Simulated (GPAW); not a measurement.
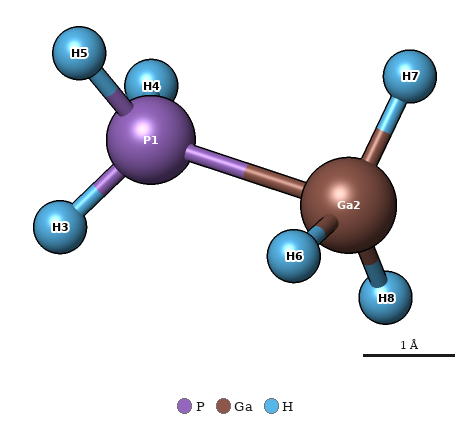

*The structure as given in the input (ball-and-stick view, seen at a tilt; atoms are numbered from 1 in the order of the input). Sticks mark near contacts.*

Atomisation calculation of GaPH$_{6}$

The run: atomisation calculation of GaPH$_{6}$. Method and program: revPBE/plane waves, RKS, scalar-relativistic datasets (GPAW 26.7.0).

The geometry comes from this level: PBE0-D4/def2-TZVP.

Input file (run.py):
```python
from ase import Atoms
from gpaw import GPAW, PW

atoms = Atoms('PGaHHHHHH',
    positions=[[ -0.528400,   0.017100,  -0.933000],
               [  0.741900,  -0.040500,   1.245000],
               [ -1.936300,   0.093600,  -0.905600],
               [ -0.402500,  -1.061200,  -1.833000],
               [ -0.287000,   1.067800,  -1.842000],
               [  0.233500,   1.347500,   1.792500],
               [  2.184400,  -0.121500,   0.614700],
               [  0.086600,  -1.360000,   1.805700]])
atoms.center(vacuum=4.5)

dft = GPAW(mode=PW(600), xc='revPBE', symmetry='off', maxiter=100, txt='gs.txt')
atoms.calc = dft

e = atoms.get_potential_energy()
e_mol = {'revPBE': e}

e_atom = {}
for symbol in sorted(set(atoms.symbols)):
    atom = Atoms(symbol, cell=atoms.cell, pbc=atoms.pbc)
    atom.center()
    atom.calc = GPAW(mode=PW(600),
                     xc='revPBE',
                     maxiter=150,
                     symmetry='off',
                     hund=True,
                     txt=f'{symbol}_atom.txt')
    e = atom.get_potential_energy()
    e_atom[symbol] = {'revPBE': e}

atomisation = {xc: sum(e_atom[x][xc] for x in atoms.symbols) - e_mol[xc] for xc in e_mol}
for xc, de in atomisation.items():
    print(f'{xc:32} {de:9.3f} eV')
```

Hardware: 1 thread of AMD EPYC (Zen 3), 189 GiB of memory available, shared host.

Run as:
```bash
python run.py > run.log
```

Output:
```
revPBE                              18.269 eV
```

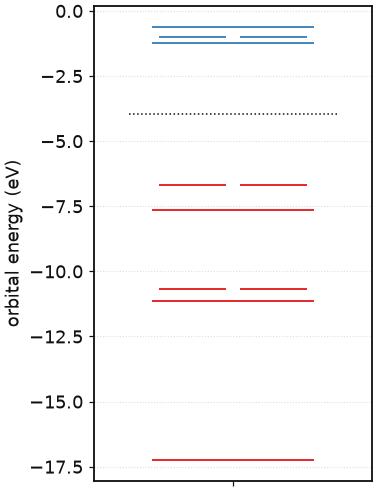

*Orbital energies near the frontier; the dotted line parts filled from empty levels, and levels within 0.02 eV of each other stand side by side.*

Highest filled −6.70 eV, lowest empty −1.23 eV, 5.47 eV apart.

Key numbers:

| quantity | value |
| --- | --- |
| outcome | converged |
| energy relative to the program's reference atoms | −26.9660 eV |
| atomisation energy | 18.269 eV |
| HOMO | −6.70 eV |
| LUMO | −1.23 eV |
| dipole moment | 3.79 D |
| wall time | 2.8 min |
| peak memory | 2.4 GiB |
